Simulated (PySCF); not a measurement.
**C3H5ClSi (SMILES C#C[SiH](C)Cl): NEVPT2(6,6)/6-31G(d) (spherical functions)**

What is the vertical singlet–triplet gap of C3H5ClSi at NEVPT2(6,6)/6-31G* (spherical functions)? The job is set up through a Python script.

The calculation is run with PySCF 2.14.0.

1 further run of the same task is left out (set aside as unsound or not needed).

### Step 1. Starting point

C3H5ClSi: 10 atoms, total charge 0, spin state singlet. SMILES: `C#C[SiH](C)Cl`. The shape is that of a PBE0-D4/def2-TZVP optimisation.

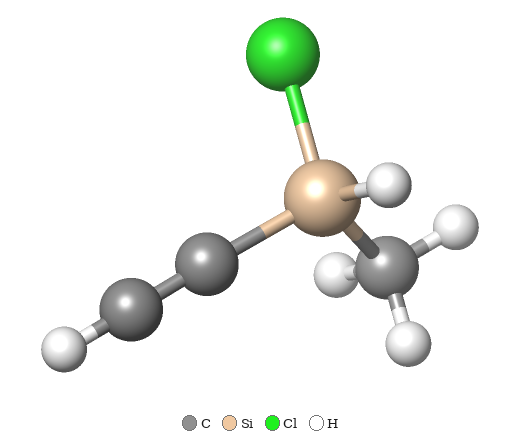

The structure, seen from a chosen angle (carbon grey, silicon light orange, chlorine green, hydrogen white).

### Step 2. A single-point energy at NEVPT2(6,6)/6-31G(d) (spherical functions)

The input, start.xyz:

```xyz
10

C      0.047300     1.004100     2.416700
C     -0.048300     0.821500     1.228400
Si    -0.162100     0.524400    -0.564600
C      0.308900    -1.220600    -0.970400
Cl    -2.102700     0.870500    -1.154300
H      0.127200     1.169200     3.467000
H      0.689500     1.512600    -1.264100
H      0.228100    -1.398400    -2.044800
H     -0.344700    -1.923400    -0.450100
H      1.339700    -1.410900    -0.660600
```

The input, input.py:

```python
# C#C[SiH](C)Cl
import numpy
from pyscf import gto, scf, mp, mcscf, mrpt

system = gto.Mole()
system.atom = 'start.xyz'
system.charge = 0
system.max_memory = 1860
system.verbose = 3
system.basis = '6-31g*'
system.build()

calc0 = system.RHF()
calc0.conv_tol = 1e-10
calc0.kernel()
if not calc0.converged:
    calc0 = calc0.newton().run(calc0.mo_coeff, calc0.mo_occ)

pt = mp.MP2(scf.addons.convert_to_uhf(calc0)).run()
noons, natorbs = mcscf.addons.make_natural_orbitals(pt)
print('natural occupations', numpy.round(noons[:40], 4))
cas = mcscf.CASSCF(calc0, 6, 6)
cas.fix_spin_(ss=0.0)
cas.natorb = True
cas.kernel(natorbs)
e_pt2 = mrpt.NEVPT(cas).kernel()
e_final = cas.e_tot + e_pt2
print('E = %.10f Eh' % e_final)
```

Command:

```sh
OMP_NUM_THREADS=1 python input.py
```

The program printed:

```text
converged SCF energy = -864.921496121833
E(UMP2) = -865.520401649417  E_corr = -0.598905527583737
E(SCS-UMP2) = -865.510895736055  E_corr = -0.589399614221777
natural occupations [2.     2.     1.9999 1.9998 1.9998 1.9998 1.9998 1.9998 1.9998 1.9998
 1.9996 1.9996 1.9995 1.9881 1.9843 1.9825 1.9799 1.9742 1.9721 1.9719
 1.9704 1.9701 1.9675 1.9624 1.9609 1.9315 1.9313 0.0551 0.0548 0.0264
 0.0205 0.0195 0.0189 0.0166 0.0164 0.016  0.0136 0.0132 0.0122 0.0113]
CASSCF energy = -865.007982827938
CASCI E = -865.007982827938  E(CI) = -9.23125146077473  S^2 = 0.0000000
Sr    (-1)',   E = -0.02185320067164
Si    (+1)',   E = -0.00085963568652
Sijrs (0)  ,   E = -0.34335549681530
Sijr  (+1) ,   E = -0.01238692407024
Srsi  (-1) ,   E = -0.05078744944124
Srs   (-2) ,   E = -0.03044765640071
Sij   (+2) ,   E = -0.00133013005393
Sir   (0)' ,   E = -0.04370749177123
Nevpt2 Energy = -0.504727984910800
E = -865.5127108128 Eh
```

Run time: 16 s. Hardware: 1 thread of AMD EPYC 9R45 (Zen 5), shared host; peak memory 0.33 GiB.

### Step 3. The triplet

The input, calc.py:

```python
import numpy
from pyscf import gto, scf, mp, mcscf, mrpt

mol = gto.M(
    atom=[
    ('C', (0.047300, 1.004100, 2.416700)),
    ('C', (-0.048300, 0.821500, 1.228400)),
    ('Si', (-0.162100, 0.524400, -0.564600)),
    ('C', (0.308900, -1.220600, -0.970400)),
    ('Cl', (-2.102700, 0.870500, -1.154300)),
    ('H', (0.127200, 1.169200, 3.467000)),
    ('H', (0.689500, 1.512600, -1.264100)),
    ('H', (0.228100, -1.398400, -2.044800)),
    ('H', (-0.344700, -1.923400, -0.450100)),
    ('H', (1.339700, -1.410900, -0.660600)),
],
    basis='6-31g*',
    verbose=4,
    max_memory=1860,
    spin=2,
)

mf = scf.ROHF(mol)
mf.conv_tol = 1e-10
mf.kernel()
if not mf.converged:
    mf = mf.newton().run(mf.mo_coeff, mf.mo_occ)

pt = mp.MP2(scf.addons.convert_to_uhf(mf)).run()
noons, natorbs = mcscf.addons.make_natural_orbitals(pt)
print('natural occupations', numpy.round(noons[:40], 4))
cas = mcscf.CASSCF(mf, 6, 6)
cas.fix_spin_(ss=2.0)
cas.natorb = True
cas.kernel(natorbs)
e_pt2 = mrpt.NEVPT(cas).kernel()
etot = cas.e_tot + e_pt2
print('Final energy', etot)
```

Command:

```sh
OMP_NUM_THREADS=1 python calc.py
```

The program printed:

```text
PySCF version 2.14.0

[... 102 lines left out ...]
converged SCF energy = -864.725018210638
[... 34 lines left out ...]
sorting_mo_energy = False
[... 50 lines left out ...]
1-step CASSCF converged in  18 macro (323 JK  66 micro) steps
[... 2 lines left out ...]
Natural orbital (expansion on meta-Lowdin AOs) in CAS space
[... 104 lines left out ...]
CASSCF energy = -864.801417618380
[... 6 lines left out ...]
Natural orbital (expansion on meta-Lowdin AOs) in CAS space
[... 74 lines left out ...]
4 Cl 3px         0.06714
4 Cl 3py         0.00265
4 Cl 3pz         0.11208
4 Cl 4px        -0.00492
4 Cl 4py         0.00862
4 Cl 4pz         0.05598
4 Cl 3dxy       -0.00296
4 Cl 3dyz       -0.00293
4 Cl 3dz^2      -0.01031
4 Cl 3dxz        0.00404
4 Cl 3dx2-y2     0.00824
5 H 1s           0.04048
5 H 2s          -0.00496
6 H 1s           0.09282
6 H 2s           0.01226
7 H 1s          -0.06971
7 H 2s          -0.03010
8 H 1s           0.02165
8 H 2s           0.01497
9 H 1s           0.00979
9 H 2s           0.01257
<CAS-nat-orb|mo-hf>  25     17      -0.55707425
<CAS-nat-orb|mo-hf>  25     21       0.48010714
<CAS-nat-orb|mo-hf>  26     27       0.99907987
<CAS-nat-orb|mo-hf>  27     24      -0.81306173
<CAS-nat-orb|mo-hf>  27     25      -0.42913294
<CAS-nat-orb|mo-hf>  28     28       0.99101368
<CAS-nat-orb|mo-hf>  29     29      -0.83829203
<CAS-nat-orb|mo-hf>  30     36      -0.40450179
<CAS-nat-orb|mo-hf>  30     40       0.47706311
Sr    (-1)',   E = -0.02917963210455
Si    (+1)',   E = -0.00266297945789
Sijrs (0)  ,   E = -0.34126027144386
Sijr  (+1) ,   E = -0.01711987041200
Srsi  (-1) ,   E = -0.05656943910510
Srs   (-2) ,   E = -0.02788735830172
Sij   (+2) ,   E = -0.00119576133102
Sir   (0)' ,   E = -0.04226229425971
Nevpt2 Energy = -0.518137606415853
Final energy -865.3195552247955
```

Wall time 26 s (1 thread of AMD EPYC 9R45 (Zen 5), shared host); peak memory 0.35 GiB.

### Step 4. Outcome

At NEVPT2(6,6)/6-31G* (spherical functions):

```
                                        quantity          value
                           singlet: total energy  -865.51271 Eh
   singlet: dipole moment (Hartree–Fock density)         2.54 D
    singlet: HOMO energy (Hartree–Fock orbitals)      -11.01 eV
    singlet: LUMO energy (Hartree–Fock orbitals)        3.41 eV
  singlet: HOMO–LUMO gap (Hartree–Fock orbitals)       14.41 eV
                           triplet: total energy  -865.31956 Eh
   triplet: dipole moment (Hartree–Fock density)         3.24 D
vertical energy of the triplet above the singlet       5.256 eV
```

**Reading.** At this shape the triplet lies 5.26 eV (507 kJ/mol) above the singlet. Mulliken charges (triplet) of the mean-field density run from -0.80 on C4 to +0.83 on Si3; they depend strongly on the basis.
